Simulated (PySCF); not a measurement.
# Geometry relaxation, with input and output: CH₂ClF₃Si

CH₂ClF₃Si, SMILES F[SiH2]C(F)(F)Cl, computed with PBE0-D3(BJ)/def2-SVP geometry optimisation, gas phase (PySCF 2.14.0).

It belongs to a series of runs on one base structure; here: F replaced by Cl.

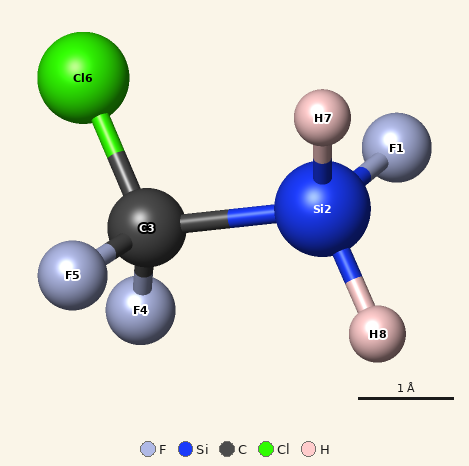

Figure 1. The input geometry (ball-and-stick view, seen at a tilt; atoms are numbered from 1 in the order of the input).

**Key numbers**

| quantity | value |
| --- | --- |
| outcome | converged |
| total energy | −1087.477653 hartree |
| dipole moment | 1.71 D |
| point group | C1 |
| hardware | 1 CPU thread, shared host |
| wall time | 31 s |
| peak memory | 0.42 GiB |

**Input**
```
{"job": {"xc": "PBE0", "basis": "def2-SVP", "d3": "d3bj", "grid": 1, "shake": 0.01, "kind": "geom"}, "charge": 0, "multiplicity": 1}
F      1.205760     1.242070    -1.089000
Si     1.009780     0.144130     0.031630
C     -0.902300    -0.284400     0.004420
F     -1.243360    -0.846430    -1.150340
F     -1.203150    -1.189500     0.960920
Cl    -1.883380     1.183460     0.283680
H      1.311550     0.750770     1.317810
H      1.760240    -1.019240    -0.411590
```

The first line tells a small driver script what to run in PySCF; the rest is the geometry in Å.

Run as:
```bash
OMP_NUM_THREADS=1 python <driver script> task.json out
```

**Output**
```
step   0  E = -1087.47424485  max force = 0.025771
step   1  E = -1087.47688618  max force = 0.006945
step   2  E = -1087.47753237  max force = 0.002793
step   3  E = -1087.47762521  max force = 0.001045
step   4  E = -1087.47763716  max force = 0.000580
step   5  E = -1087.47764334  max force = 0.000692
step   6  E = -1087.47764688  max force = 0.000465
step   7  E = -1087.47765303  max force = 0.000420
optimisation converged
```

**Trajectory as extended XYZ (Å, eV, eV/Å), 8 frames, from step=0 to step=7**
```
8
Properties=species:S:1:pos:R:3:forces:R:3 step=0 energy=-29591.68146
F     1.2058    1.2421   -1.0890    0.2350   1.1285  -1.0784
Si    1.0098    0.1441    0.0316   -1.3252  -0.4751   0.3486
C    -0.9023   -0.2844    0.0044    0.6019  -0.2025   0.5295
F    -1.2434   -0.8464   -1.1503   -0.2028   0.0633  -0.5101
F    -1.2031   -1.1895    0.9609    0.0721   0.2125   0.0773
Cl   -1.8834    1.1835    0.2837    0.0827  -0.1360  -0.0806
H     1.3115    0.7508    1.3178    0.2228   0.0120   0.5953
H     1.7602   -1.0192   -0.4116    0.3136  -0.6026   0.1184
8
Properties=species:S:1:pos:R:3:forces:R:3 step=1 energy=-29591.75334
F     1.0821    1.5420   -1.0535   -0.0908  -0.1427   0.1826
Si    0.9101    0.3814    0.0663    0.3223  -0.3571  -0.1510
C    -0.8188   -0.4382   -0.0753   -0.2670  -0.0067  -0.2853
F    -1.0305   -0.9799   -1.2919    0.1135   0.1341   0.3113
F    -0.8963   -1.4330    0.8259    0.0352   0.0462  -0.0214
Cl   -2.1257    0.7274    0.2534   -0.0173   0.0248   0.0118
H     1.1031    0.9238    1.4279   -0.1223   0.1395   0.0227
H     1.8545   -0.7393   -0.2075    0.0263   0.1619  -0.0707
8
Properties=species:S:1:pos:R:3:forces:R:3 step=2 energy=-29591.77092
F     1.0706    1.5219   -1.0421   -0.0333  -0.0130   0.0085
Si    0.9199    0.3543    0.0671    0.1275  -0.0830   0.0232
C    -0.8250   -0.4357   -0.0757   -0.0287   0.0419  -0.1436
F    -1.0339   -0.9745   -1.2874   -0.0002   0.0389   0.0931
F    -0.9129   -1.4272    0.8267   -0.0365  -0.0339   0.0498
Cl   -2.1162    0.7495    0.2510    0.0337  -0.0147  -0.0044
H     1.0798    0.9244    1.4250   -0.0595   0.0290   0.0066
H     1.8963   -0.7284   -0.2194   -0.0031   0.0350  -0.0331
8
Properties=species:S:1:pos:R:3:forces:R:3 step=3 energy=-29591.77345
F     1.0646    1.5120   -1.0377    0.0006   0.0191  -0.0299
Si    0.9283    0.3412    0.0688   -0.0064   0.0119   0.0538
C    -0.8242   -0.4350   -0.0773    0.0242   0.0020  -0.0342
F    -1.0394   -0.9727   -1.2853   -0.0105  -0.0151  -0.0026
F    -0.9300   -1.4228    0.8296   -0.0162  -0.0292   0.0236
Cl   -2.0986    0.7666    0.2457    0.0097   0.0278   0.0006
H     1.0613    0.9204    1.4269   -0.0054  -0.0113  -0.0027
H     1.9166   -0.7255   -0.2255    0.0041  -0.0053  -0.0086
8
Properties=species:S:1:pos:R:3:forces:R:3 step=4 energy=-29591.77377
F     1.0641    1.5090   -1.0364    0.0052   0.0105  -0.0144
Si    0.9300    0.3376    0.0705   -0.0225   0.0172   0.0212
C    -0.8240   -0.4353   -0.0787    0.0298  -0.0257  -0.0045
F    -1.0419   -0.9747   -1.2850   -0.0100  -0.0066   0.0004
F    -0.9386   -1.4207    0.8311   -0.0118   0.0035  -0.0009
Cl   -2.0882    0.7786    0.2408   -0.0003   0.0183  -0.0025
H     1.0563    0.9161    1.4292    0.0061  -0.0115   0.0002
H     1.9209   -0.7262   -0.2264    0.0035  -0.0057   0.0005
8
Properties=species:S:1:pos:R:3:forces:R:3 step=5 energy=-29591.77394
F     1.0669    1.5060   -1.0340    0.0041  -0.0038   0.0071
Si    0.9313    0.3336    0.0726   -0.0134   0.0105  -0.0156
C    -0.8242   -0.4350   -0.0805    0.0079  -0.0356   0.0148
F    -1.0455   -0.9777   -1.2844    0.0016   0.0026   0.0022
F    -0.9510   -1.4159    0.8332   -0.0001   0.0234  -0.0130
Cl   -2.0771    0.7936    0.2316   -0.0086   0.0118  -0.0038
H     1.0547    0.9088    1.4326    0.0076  -0.0059   0.0027
H     1.9234   -0.7291   -0.2258    0.0008  -0.0031   0.0055
8
Properties=species:S:1:pos:R:3:forces:R:3 step=6 energy=-29591.77404
F     1.0716    1.5035   -1.0315    0.0028  -0.0093   0.0140
Si    0.9321    0.3302    0.0739   -0.0014   0.0032  -0.0239
C    -0.8252   -0.4338   -0.0818   -0.0031  -0.0164   0.0180
F    -1.0472   -0.9796   -1.2839    0.0044   0.0024   0.0025
F    -0.9606   -1.4098    0.8355    0.0014   0.0212  -0.0127
Cl   -2.0710    0.8054    0.2223   -0.0072   0.0014  -0.0051
H     1.0558    0.9021    1.4351    0.0047  -0.0010   0.0028
H     1.9230   -0.7338   -0.2243   -0.0014  -0.0016   0.0044
8
Properties=species:S:1:pos:R:3:forces:R:3 step=7 energy=-29591.77421
F     1.0831    1.4982   -1.0267    0.0011  -0.0105   0.0133
Si    0.9338    0.3236    0.0761    0.0122  -0.0080  -0.0182
C    -0.8276   -0.4298   -0.0836   -0.0193   0.0216   0.0131
F    -1.0492   -0.9819   -1.2826    0.0075  -0.0012  -0.0047
F    -0.9780   -1.3967    0.8397    0.0028   0.0050   0.0010
Cl   -2.0634    0.8255    0.2041    0.0010  -0.0110  -0.0060
H     1.0597    0.8906    1.4392   -0.0010   0.0049   0.0010
H     1.9201   -0.7452   -0.2210   -0.0042  -0.0009   0.0006
```

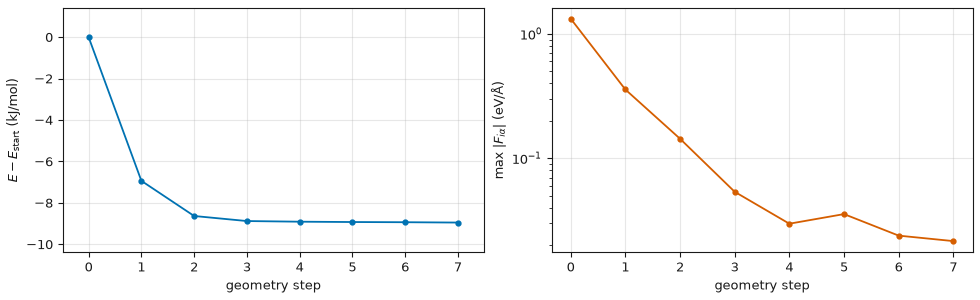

Figure 2. Progress of the relaxation, step by step (steps are counted from 0).

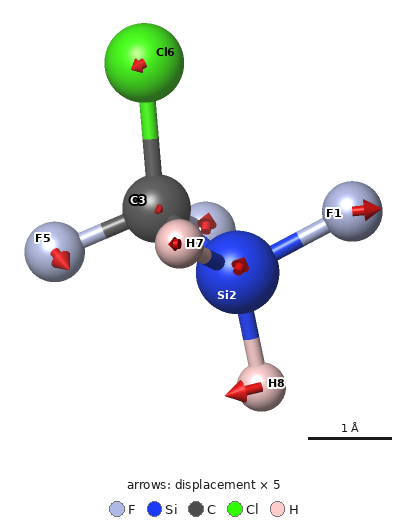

Figure 3. The starting structure with the displacements as red arrows, magnified 5 times (ball-and-stick view, seen at a tilt). The two geometries are laid on each other by the best rigid fit. H8 moves most after the best rigid fit: 0.096 Å. Largest moves by element: H 0.096 Å, F 0.073 Å, Si 0.050 Å, Cl 0.039 Å, C 0.019 Å. Among the contacts that change: Si2–C3 1.960 → 1.922 Å, F1–Si2 1.581 → 1.618 Å, Si2–H7 1.454 → 1.482 Å, C3–F4 1.329 → 1.338 Å. Among the angles that change: H7–Si2–H8 119.8° → 113.8°, F1–Si2–H8 106.0° → 109.0°, F1–Si2–C3 105.2° → 108.2°. The energy falls by 8.95 kJ/mol in 7 geometry steps. Largest force component: 1.3 eV/Å at the start, 0.022 eV/Å at the end. (Atoms are counted from 1 in the order of the input.)

Hardware used: one thread of Arm Neoverse V1. The machine was shared with other jobs.
